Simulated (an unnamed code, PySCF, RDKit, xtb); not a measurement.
**C2H4FLiSi: a search for the lowest isomer**

Only the formula C2H4FLiSi is given. Aim: find the structure of lowest free energy at 298.15 K, then its properties.

The funnel: GFN2-xTB relaxations, single points with a density functional, relaxations at r2SCAN-D4/def2-SVP, harmonic vibrations, and a last energy at a higher level. All values are calculated.

4 further runs of the same task are left out: 4 set aside as unsound or not needed.

## (1) Possible bonding patterns

A program enumerates the bonding patterns with one Lewis structure each (two rings at most, one unusual centre or charged pair), with their diastereomers. O–O, O–halogen and N–halogen bonds and N–N–N chains are not drawn. That gives 47 candidates.

c007 [Li]/[C](F)=C\[SiH3]; c032 [Li]/[CH]=C/[SiH2]F; c091 [Li][C@]1(F)C[SiH2]1; c092 [Li]/[CH]=C\[SiH2]F; c093 [Li]/[C](C)=[SiH]/F; c103 [Li][C@@H]1C[Si@@H]1F; c117 [Li]/[C](F)=C/[SiH3]; c130 [Li][Si@H]1C[C@@H]1F; c201 [Li][CH2]/C=[SiH]\F; c229 [Li][C@H]1C[Si@@H]1F; c250 [Li][C](=[SiH2])CF; c290 [Li]/[CH]=[SiH]\CF; c307 [Li]/[SiH]=C(\C)F; c319 [Li]/[C](C)=[SiH]\F; c338 [Li]/[CH]=C(/F)[SiH3]; c354 [Li][SiH2]/C=C\F; c358 [Li]/[C]([SiH3])=C\F; c361 [Li]/[SiH]=C\CF; c384 [Li][CH2]/C=[SiH]/F; c391 [Li]/[Si](F)=C\C; c394 [Li][C](=C)[SiH2]F; c427 [Li][CH2][Si](=C)F; c454 [Li][CH2]/[SiH]=C\F; c472 [Li]/[Si](C)=C/F; c478 [Li]/[SiH]=C/CF; c498 [Li][C@@H]1[SiH2][C@@H]1F; c513 [Li]/[SiH]=C(/C)F; c542 [Li]/[C](F)=[SiH]/C; c601 [Li][Si@H](F)C=C; c687 [Li]/[CH]=[SiH]/CF; c693 [Li]/[CH]=[Si](\C)F; c694 [Li][CH2]C(F)=[SiH2]; c696 [Li][C@H](F)[SiH]=C; c702 [Li][Si@@H]1C[C@@H]1F; c716 [Li]/[CH]=[Si](/C)F; c723 [Li]/[C](F)=[SiH]\C; c740 [Li][SiH2]/C=C/F; c753 [Li][SiH2]C(=C)F; c770 [Li]/[C]([SiH3])=C/F; c817 [Li][CH2]/[SiH]=C/F; and 7 more.

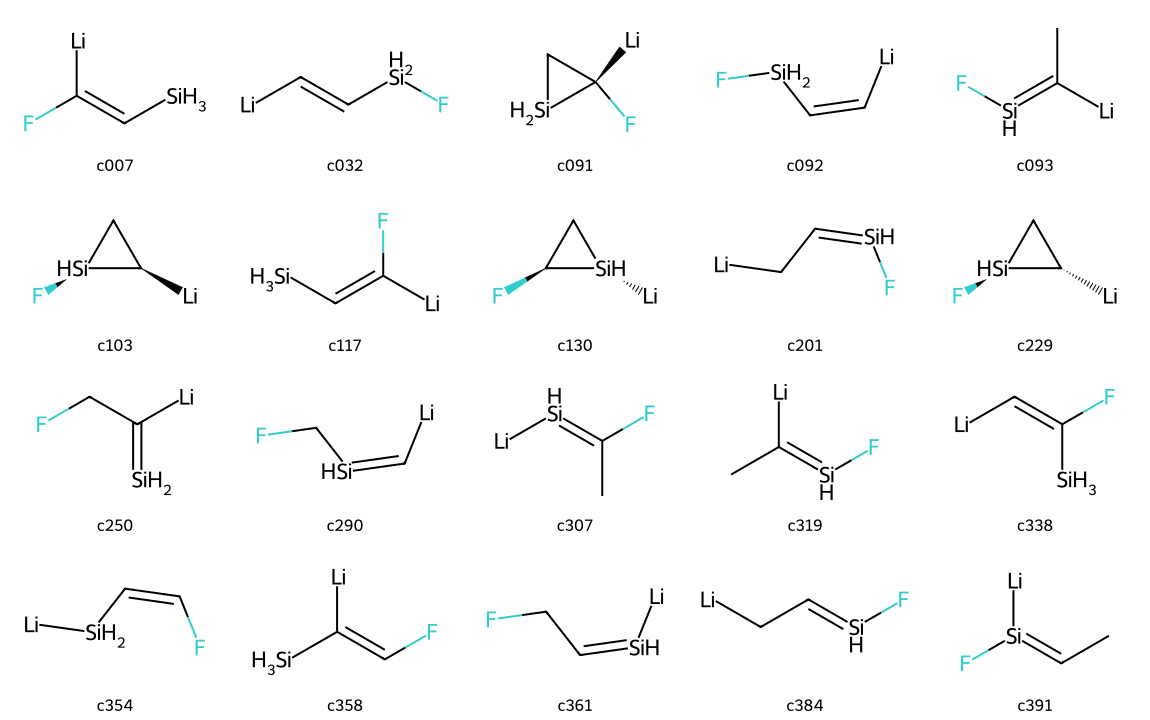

Structural formulas of the candidates (the first 20).

Candidates are built by distance geometry, with a force field where one applies, in up to four conformers (letters a to d). 6 starts with atoms placed at random are added, to find patterns that the rules miss.

## (2) First filter: tight binding

All 78 starts are relaxed the same way. One of them, c716a (enumerated, embedded by distance geometry and UFF), in full:

The input, start.xyz:

```xyz
9
c716a
C     -2.808766     0.643077    -1.458319
C     -0.252288    -0.219683    -0.010601
F     -2.891279     0.584828     1.440988
Li    -4.739798     1.280680    -1.452731
Si    -2.061465     0.385684    -0.042904
H     -2.297893     0.542112    -2.399723
H      0.353005     0.561339     0.539151
H      0.101265    -0.270090    -1.094692
H     -0.182236    -1.149852     0.464620
```

Run with:

```console
xtb start.xyz --gfn 2 --opt
```

Standard output, shortened:

```text
* xtb version 6.7.1
[...]
          :  # basis functions                  30          :
[...]
          :  # electrons                        24          :
[...]
          :  Hamiltonian                  GFN2-xTB          :
[...]
          :  net charge                          0          :
          :  unpaired electrons                  0          :
[...]
   *** convergence criteria satisfied after 14 iterations ***
[...]
   *** GEOMETRY OPTIMIZATION CONVERGED AFTER 16 ITERATIONS ***
[...]
   *** convergence criteria satisfied after 3 iterations ***
[...]
         ::                     SUMMARY                     ::
         :::::::::::::::::::::::::::::::::::::::::::::::::::::
         :: total energy             -13.005238126280 Eh    ::
         :: gradient norm              0.000427885278 Eh/a0 ::
         :: HOMO-LUMO gap              2.312341794206 eV    ::
         ::.................................................::
         :: SCC energy               -13.135379081755 Eh    ::
         :: -> isotropic ES            0.058360099985 Eh    ::
         :: -> anisotropic ES          0.004374810129 Eh    ::
         :: -> anisotropic XC         -0.009966970109 Eh    ::
         :: -> dispersion             -0.004668188665 Eh    ::
         :: repulsion energy           0.130140955475 Eh    ::
         :: add. restraining           0.000000000000 Eh    ::
         :: total charge               0.000000000000 e     ::
         :::::::::::::::::::::::::::::::::::::::::::::::::::::
[...]
        12        2.0000           -0.2797319              -7.6119 (HOMO)
        13                         -0.1947549              -5.2996 (LUMO)
[...]
          | TOTAL ENERGY              -13.005238126280 Eh   |
          | GRADIENT NORM               0.000427885278 Eh/α |
          | HOMO-LUMO GAP               2.312341794206 eV   |
           -------------------------------------------------
[...]
```

## (3) Distinct minima at GFN2-xTB

77 of the 78 relaxations converged; 10 ended on a minimum already found. 67 distinct structures remain, the lowest 22 here:

```
label             start                 SMILES after     spin  energy (kcal/mol)           note
 c866            random    [CH][C]1[LiH][F][SiH2]1 ‡  singlet                0.0               
c391a             drawn       [CH3][CH][Si][Li][F] ‡  singlet                2.3  bonds changed
c859a             drawn       [CH3][CH][Si][Li][F] ‡  singlet                2.4  bonds changed
c358a             drawn     [F][Li]1[CH][C]1[SiH3] ‡  singlet                3.6  bonds changed
c201a  drawn and random    [F][Li]1[CH2][CH][SiH]1 ‡  singlet                7.2  bonds changed
c601a             drawn      [CH2][CH][SiH][Li][F] ‡  singlet                7.5  bonds changed
c601b             drawn      [CH2][CH][SiH][Li][F] ‡  singlet                8.0  bonds changed
c887b             drawn    [Li]1[CH][CH][SiH2][F]1 ‡  singlet               14.3  bonds changed
c394a             drawn    [CH2][C]1[Li][F][SiH2]1 ‡  singlet               16.3  bonds changed
c828a             drawn              [Li][Si]1(F)CC1  singlet               20.2               
 c985            random       [CH][C][Li][F][SiH3] ‡  singlet               21.3               
c887c             drawn      [Li][CH][CH][SiH2][F] ‡  singlet               21.4  bonds changed
c032b             drawn          [Li]/[CH]=C/[SiH2]F  singlet               22.2               
c032a             drawn          [Li]/[CH]=C/[SiH2]F  singlet               22.6               
c694b             drawn    [CH2][C]([SiH2])[Li][F] ‡  singlet               22.7  bonds changed
c250b             drawn    [CH2][C]([SiH2])[Li][F] ‡  singlet               22.7  bonds changed
c394b             drawn    [F][SiH2][C]1[Li][CH2]1 ‡  singlet               23.1  bonds changed
c092a             drawn          [Li]/[CH]=C\[SiH2]F  singlet               24.7               
c427a             drawn    [CH2][Si]1[CH2][Li]1[F] ‡  singlet               30.6  bonds changed
 c530            random    [F][SiH][LiH]1[CH][CH]1 ‡  singlet               34.6               
c319a             drawn     [CH3][C]1[Li][SiH]1[F] ‡  singlet               35.2  bonds changed
c103a             drawn  [F][SiH]12[Li][CH]1[CH2]2 ‡  singlet               35.7  bonds changed
```

‡ marks the bonded skeleton alone, with all bonds drawn single: no Lewis structure was assigned that passes a check against the bond lengths.

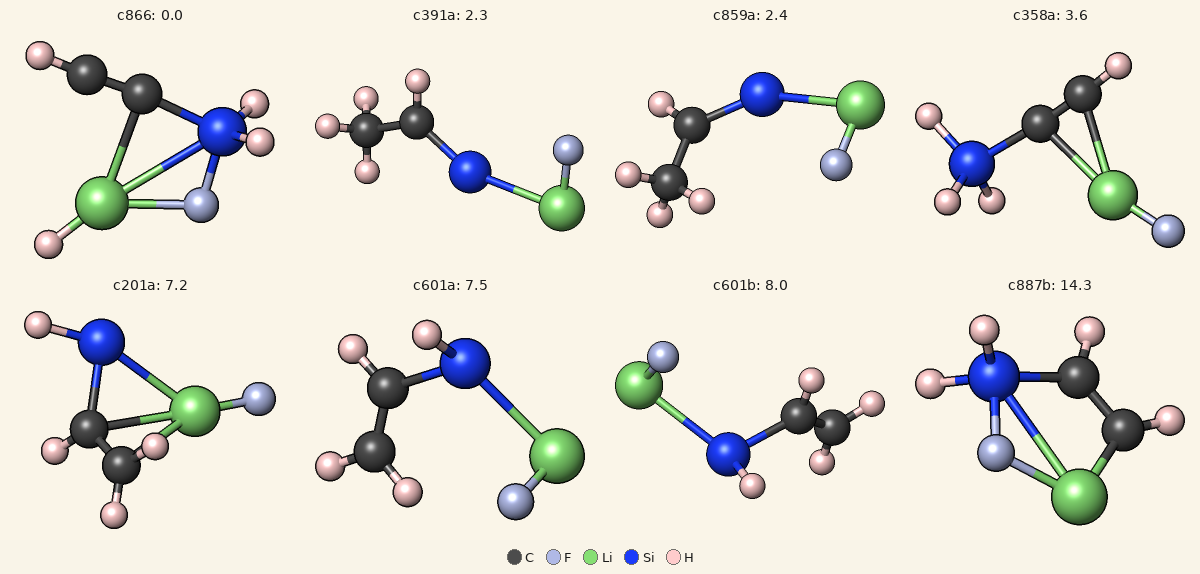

The 8 lowest minima that did not fall apart, with their GFN2-xTB energies in kcal/mol.

## (4) Screening with a density functional

A choice of the minima (the low ones first, few conformers of a pattern, up to a cap) and the lowest that fell apart get a single point at r2SCAN-D4/def2-SVP on the tight-binding geometry, and one at HF/STO-3G for comparison. The lowest singlets are also tried as triplets at the same geometry (label ending in t). Within 25 kcal/mol but not screened, among others: c394b, c092a. The first, c866:

The input, input.yaml:

```yaml
crystal:
  periodic: [false, false, false]
  atoms:
    - symbol: C
      position_ang: [-0.456605, 0.216256, -1.649486]
    - symbol: C
      position_ang: [0.331642, -0.360017, -0.948567]
    - symbol: F
      position_ang: [1.213396, -0.214246, 1.589171]
    - symbol: Li
      position_ang: [-0.227811, 1.078422, 0.996330]
    - symbol: Si
      position_ang: [1.491719, -1.114703, 0.264807]
    - symbol: H
      position_ang: [-1.134815, 0.685896, -2.304858]
    - symbol: H
      position_ang: [2.878368, -0.858562, -0.062011]
    - symbol: H
      position_ang: [-0.995202, 2.126699, 1.518082]
    - symbol: H
      position_ang: [1.101319, -2.455186, 0.647353]
basis:
  gaussian:
    orbitals: def2-SVP
hamiltonian:
  xc: {name: r2SCAN}
  dispersion: d4
scf:
  lower_state_search: off
```

Run with:

```console
dft run input.yaml --threads 1 --pin off --max-ram 2610MiB --events-out events.jsonl --progress --plain --runs-dir runs
```

Standard output, shortened:

```text
Warning: RAYON_NUM_THREADS=1 ignored (pool sized by the plan → 1); use --threads N
Functional definition: r2SCAN
  name "r2SCAN"
[...]
1028 factors; their error is unknown
[...]
mean field -12927.04591618 eV, -475.0601751532 hartree, gradient 1.9e-6 eV, S^2 0.000000; 0 other end points of the search recorded, 0 dependent functions left out
reference -12927.04594338 eV, -475.0601761529 hartree; 21, 21 occupied and 68, 68 virtual orbitals, 1028 factors
Total energy: -12927.08831002 eV, -475.0617330979 hartree
Checks for a lower state left out: stability, starts, cluster_reference, orbital_swaps, neighbouring_geometries, increment
```

Run time: 2.8 s. Hardware: 1 thread of Arm Neoverse V1, shared host.

Relative energies in kcal/mol, each column from its lowest structure that stays in one piece:

```
 label                          SMILES     spin  GFN2-xTB  HF/STO-3G  r2SCAN-D4/def2-SVP
 c887b       [Li]1[CH][CH][SiH2][F]1 ‡  singlet      14.3        0.0                 0.0
 c394a       [CH2][C]1[Li][F][SiH2]1 ‡  singlet      16.3       14.9                 0.7
 c828a                 [Li][Si]1(F)CC1  singlet      20.2       35.6                10.5
 c032b             [Li]/[CH]=C/[SiH2]F  singlet      22.2       51.8                15.6
 c887c         [Li][CH][CH][SiH2][F] ‡  singlet      21.4       51.8                16.2
 c032a             [Li]/[CH]=C/[SiH2]F  singlet      22.6       52.2                16.4
 c358a        [F][Li]1[CH][C]1[SiH3] ‡  singlet       3.6       40.6                25.3
 c859a          [CH3][CH][Si][Li][F] ‡  singlet       2.4       73.6                31.2
  c985          [CH][C][Li][F][SiH3] ‡  singlet      21.3       25.6                31.4
 c391a          [CH3][CH][Si][Li][F] ‡  singlet       2.3       73.4                32.7
 c601a         [CH2][CH][SiH][Li][F] ‡  singlet       7.5       63.2                33.4
 c601b         [CH2][CH][SiH][Li][F] ‡  singlet       8.0       63.8                33.5
 c201a       [F][Li]1[CH2][CH][SiH]1 ‡  singlet       7.2       55.9                44.8
 c250b       [CH2][C]([SiH2])[Li][F] ‡  singlet      22.7       89.2                46.0
 c694b       [CH2][C]([SiH2])[Li][F] ‡  singlet      22.7       89.1                46.1
  c866       [CH][C]1[LiH][F][SiH2]1 ‡  singlet       0.0       31.8                49.9
c394at       [CH2][C]1[Li][F][SiH2]1 ‡  triplet         –          –                70.1
c887bt       [Li]1[CH][CH][SiH2][F]1 ‡  triplet         –          –                74.8
c828at                 [Li][Si]1(F)CC1  triplet         –          –                77.0
  c473  [CH][C]1[SiH][Li]1[F].[H][H] ‡  singlet      50.2      114.9                86.7
```

‡ marks the bonded skeleton alone, with all bonds drawn single: no Lewis structure was assigned that passes a check against the bond lengths.

Measured from c887b, GFN2-xTB misplaces c866 by 64 kcal/mol against r2SCAN-D4/def2-SVP, so minima dropped on its energies alone could hide the lowest isomer.

## (5) Refinement at r2SCAN-D4/def2-SVP

6 candidates are relaxed at r2SCAN-D4/def2-SVP (chosen among the lowest in one piece). The first, c887b:

The input, input.yaml:

```yaml
crystal:
  periodic: [false, false, false]
  atoms:
    - {symbol: C, position_ang: [0.049247, -0.735560, -1.679660]}
    - {symbol: C, position_ang: [-0.922349, -0.872980, -0.754559]}
    - {symbol: F, position_ang: [0.562325, 0.828013, 0.790298]}
    - {symbol: Li, position_ang: [1.342215, 0.466292, -0.877988]}
    - {symbol: Si, position_ang: [-0.885158, -0.020059, 0.894708]}
    - {symbol: H, position_ang: [-0.163914, -1.320308, -2.581790]}
    - {symbol: H, position_ang: [-1.795460, -1.510408, -0.945170]}
    - {symbol: H, position_ang: [-0.648814, -0.808154, 2.100477]}
    - {symbol: H, position_ang: [-1.818007, 1.072761, 1.152949]}
basis:
  gaussian: {orbitals: def2-SVP}
hamiltonian: {xc: r2scan, dispersion: d4}
scf: {lower_state_search: off}
relax: {f_tol: 0.003}
```

Run with:

```console
dft run input.yaml --threads 1 --pin off --max-ram 2610MiB --events-out events.jsonl --progress --plain --runs-dir runs
```

Standard output, shortened:

```text
Warning: RAYON_NUM_THREADS=1 ignored (pool sized by the plan → 1); use --threads N
[...]
[... 2 set-up lines as earlier in the session ...]
[...]
1028 factors; their error is unknown
[...]
mean field -12929.20797810 eV, -475.1396294633 hartree, gradient 5.3e-6 eV, S^2 0.000000; 0 other end points of the search recorded, 0 dependent functions left out
[...]
reference -12929.20800281 eV, -475.1396303714 hartree; 21, 21 occupied and 68, 68 virtual orbitals, 1028 factors
[...]
Atom 5 at    -0.131696    -1.297001    -2.571766 Å, force     0.000017     0.000068     0.000117 eV/Å
Atom 6 at    -1.865550    -1.546634    -0.931376 Å, force    -0.000013    -0.000048     0.000035 eV/Å
Atom 7 at    -0.679958    -0.824861     2.105635 Å, force    -0.000019     0.000064    -0.000185 eV/Å
Atom 8 at    -1.847728     1.057456     1.158456 Å, force     0.000162    -0.000092    -0.000089 eV/Å
Dipole moment:     0.513092     0.387615     0.137823 e Å
Checks for a lower state left out: stability, starts, cluster_reference, orbital_swaps, neighbouring_geometries, increment
```

Run time: 37 s. Hardware: 1 thread of Arm Neoverse V1, shared host.

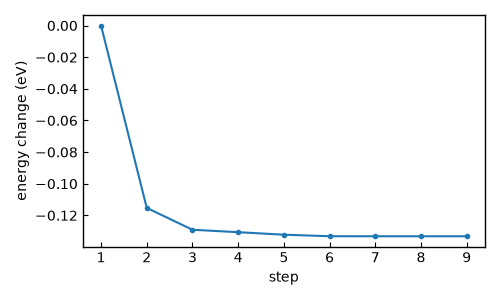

Energy along the run, all evaluated steps.

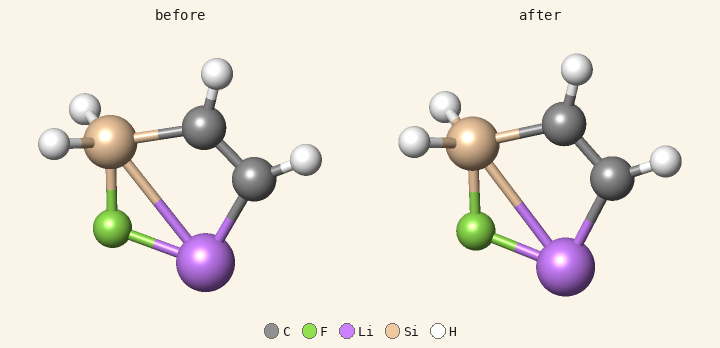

Before and after, at one scale.

After the run. Bond lengths: C1–C2 1.368 Å, C1–Li4 2.006 Å, F3–Li4 1.830 Å, C2–Si5 1.839 Å, F3–Si5 1.701 Å, C1–H6 1.109 Å, C2–H7 1.109 Å, Si5–H8 1.495 Å, Si5–H9 1.495 Å. Some angles: C1–C2–Si5 116.9°, C2–C1–Li4 110.3°, C1–Li4–F3 98.1°, Li4–F3–Si5 110.8°, C2–Si5–F3 103.9°, C1–C2–H7 124.2°, Si5–C2–H7 118.9°, C2–C1–H6 111.5°, Li4–C1–H6 138.2°, C2–Si5–H8 118.2°.

(Part 1 of 3 ends here.)
